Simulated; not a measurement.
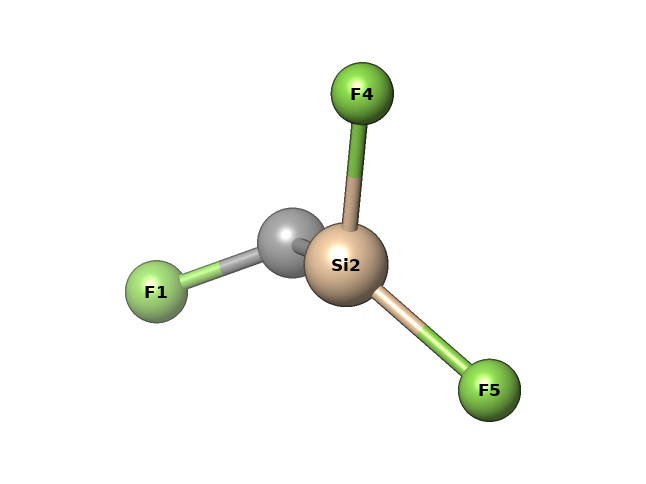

C3 lies behind Si2. The molecule seen a little off the Si2–C3 bond, Si2 in front. Distant atoms are faded towards the background colour. The species has charge +1 and is a spin singlet. The computed structure is the end point of a PBE0-D4/def2-TZVP optimisation. No frequency run is at hand to confirm it as a minimum.

> What is the torsion angle F4–Si2–C3–F1? The sign is positive where the front bond must turn clockwise to cover the back bond.

−113°, anticlinal.

Time and hardware: the PBE0-D4/def2-TZVP run behind this (5 atoms in its input) took 23 s of wall time on 2 threads of Intel Xeon Platinum 8259CL. The host was shared, and the program was a development build.
